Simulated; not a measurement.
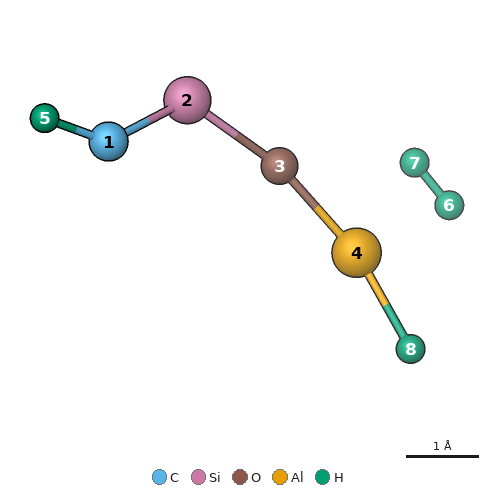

Orthographic view. Depth is shown by fading: the farther an atom, the more it takes the colour of the background. The species has charge +1 and is a spin singlet. The computed structure is the end point of a PBE0-D4/def2-TZVP optimisation. No frequency run is at hand to confirm it as a minimum.

Write the connection table.

C1: Si2, H5
Si2: C1, O3
O3: Si2, Al4
Al4: O3, H8
H5: C1
H6: H7
H7: H6
H8: Al4

Run time: the PBE0-D4/def2-TZVP run behind this (8 atoms in its input) needed 33 s of wall time on 2 threads of Intel Xeon 6975P-C. The host was shared with other jobs. The program was a development build.
